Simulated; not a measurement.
## TiNH$_{2}$Cl$_{3}$: frequency calculation

System: TiNH$_{2}$Cl$_{3}$.
Method: HF/3-21G, RHF.

The geometry was optimised with HF/3-21G. Figures and captions count atoms from 1; the log counts them from 0 in places.

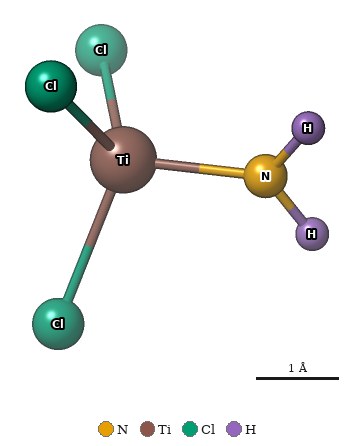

Figure 1. The structure as given in the input (ball-and-stick view, seen at a tilt). Sticks mark near contacts.

## Input
```yaml
crystal:
  periodic: [false, false, false]
  atoms:
    - symbol: "N"
      position_ang: [-0.672901, 0.465529, 0.794979]
    - symbol: Ti
      position_ang: [0.390831, -0.272599, -0.451225]
    - symbol: Cl
      position_ang: [1.940616, -1.434552, 0.641371]
    - symbol: Cl
      position_ang: [-0.822986, -1.622296, -1.760652]
    - symbol: Cl
      position_ang: [1.242883, 1.402665, -1.641091]
    - symbol: H
      position_ang: [-1.179243, 1.330690, 0.663954]
    - symbol: H
      position_ang: [-0.838100, 0.062363, 1.707164]
basis:
  gaussian:
    orbitals: 3-21G.json
hamiltonian:
  xc: hf
phonons:
  temperatures: {t_min: 298.15, t_max: 298.15, t_step: 1}
```

Run on 1 thread of Arm Neoverse V1, 112 GiB of memory available, shared host.

Run as:
```bash
dft run input.yaml --threads 1 --pin off --max-ram 3480MiB --events-out events.jsonl --progress --plain --runs-dir runs
```

## Output
```
Functional definition: HF
  name "HF"
  exchange = exact_x
  correlation = 0
976 factors; integrals over basis functions are off by at most 2.9e-4 eV
mean field evaluation 1: about -61808.2450 eV, gradient 5.2e1 eV
mean field evaluation 2: about -61808.2464 eV, gradient 5.2e1 eV
mean field evaluation 4: about -61817.2775 eV, gradient 9.8e0 eV
mean field evaluation 8: about -61817.5057 eV, gradient 2.6e-1 eV
mean field -61817.50672903 eV, -2271.7514708808 hartree, gradient 2.1e-5 eV, S^2 0.000000; 0 other end points of the search recorded, 0 dependent functions left out
the calculation of the forces begins
reference -61817.50672903 eV, -2271.7514708808 hartree; 41, 41 occupied and 40, 40 virtual orbitals, 976 factors
these checks for a lower state are left out or cut short: stability, starts, cluster_reference, orbital_swaps, neighbouring_geometries, increment
976 factors; integrals over basis functions are off by at most 2.8e-4 eV
mean field evaluation 16: about -61817.5066 eV, gradient 4.3e-6 eV
mean field -61817.50662694 eV, -2271.7514671292 hartree, gradient 2.9e-6 eV, S^2 0.000000; 0 other end points of the search recorded, 0 dependent functions left out
[... from here on the field's lines of each further geometry are left out, up to the last ...]
the calculation of the forces begins
reference -61817.50660992 eV, -2271.7514665035 hartree; 41, 41 occupied and 40, 40 virtual orbitals, 976 factors
these checks for a lower state are left out or cut short: stability, starts, cluster_reference, orbital_swaps, neighbouring_geometries, increment
976 factors; integrals over basis functions are off by at most 2.9e-4 eV
mean field -61817.50660786 eV, -2271.7514664280 hartree, gradient 2.9e-6 eV, S^2 0.000000; 0 other end points of the search recorded, 0 dependent functions left out
the calculation of the forces begins
reference -61817.50660786 eV, -2271.7514664280 hartree; 41, 41 occupied and 40, 40 virtual orbitals, 976 factors
Total energy: -61817.50672903 eV, -2271.7514708808 hartree
Atom 0 at    -0.672901     0.465529     0.794979 Å, force    -0.000116     0.000753    -0.000406 eV/Å
Atom 1 at     0.390831    -0.272599    -0.451225 Å, force     0.000191    -0.000494     0.000434 eV/Å
Atom 2 at     1.940616    -1.434552     0.641371 Å, force    -0.000367     0.000258    -0.000130 eV/Å
Atom 3 at    -0.822986    -1.622296    -1.760652 Å, force    -0.000004    -0.000034    -0.000024 eV/Å
Atom 4 at     1.242883     1.402665    -1.641091 Å, force     0.000209     0.000231    -0.000335 eV/Å
Atom 5 at    -1.179243     1.330690     0.663954 Å, force     0.000080    -0.000337     0.000257 eV/Å
Atom 6 at    -0.838100     0.062363     1.707164 Å, force     0.000008    -0.000375     0.000205 eV/Å
Dipole moment:    -0.604311     0.445223     0.741313 e Å
Vibrations: 15.58 116.66 130.04 146.87 187.21 196.72 385.43 463.95 464.15 686.59 798.32 878.77 1703.90 3617.53 3720.58 cm⁻¹, zero-point energy 0.837656 eV
```

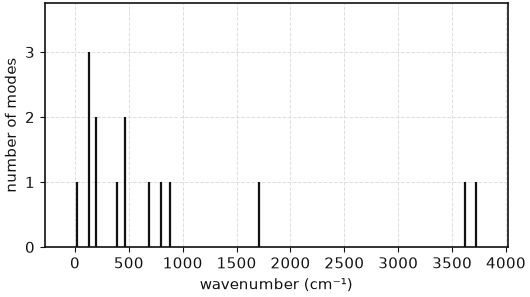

Figure 2. Harmonic vibrational wavenumbers from the force constants; neighbouring modes closer than 17 cm⁻¹ are counted in one stick. 15 modes from 16 to 3721 cm⁻¹, none imaginary.

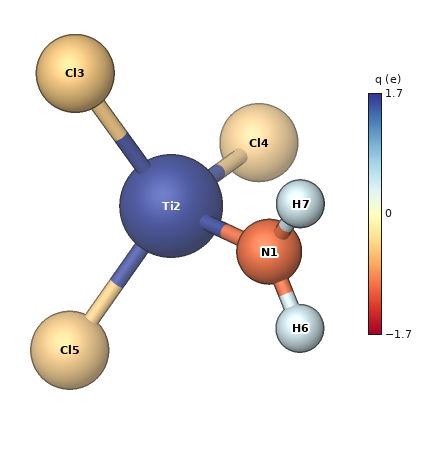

Figure 3. Mulliken charges, as the colour of each atom (ball-and-stick view, seen at a tilt; atoms are numbered from 1 in the order of the input). By element: N −1.00, Ti +1.61, Cl −0.47 and H +0.40 e.

## Summary

```csv
quantity,value
outcome,converged
total energy,−2271.751471 hartree
basis functions,81
largest force,0.001 eV/Å
zero-point energy,0.030783 hartree
dipole moment,5.07 D
"wavenumbers, lowest and highest",16 and 3721 cm⁻¹
wall time,85 s
peak memory,0.19 GiB
```
